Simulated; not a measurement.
# In₂Se₃ quintuple layer monolayer: how its atoms lie

In₂Se₃ quintuple layer monolayer; a = 3.960 Å in the plane. Cell and atoms were relaxed with PBE with D3(BJ) dispersion.

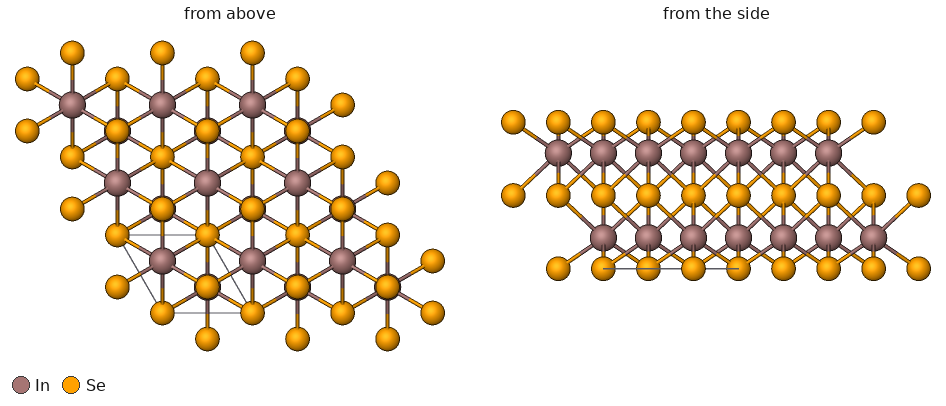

From bottom to top the planes hold Se, In, Se, In, Se, and the layer measures 6.44 Å from the lowest to the highest nuclei. Each In has six Se neighbours, 2.66–2.95 Å away, at the corners of a distorted octahedron. Seen from above, the upper and lower neighbours of In show at different places, turned by about 60°, which tells the octahedron from a prism.

Measured cost: 74 s on 2 threads of Arm Neoverse V2, shared host (cell relaxation, PBE-D3(BJ), In2Se3, 5 atoms, k-mesh 12×12×1, cutoff 420 eV).
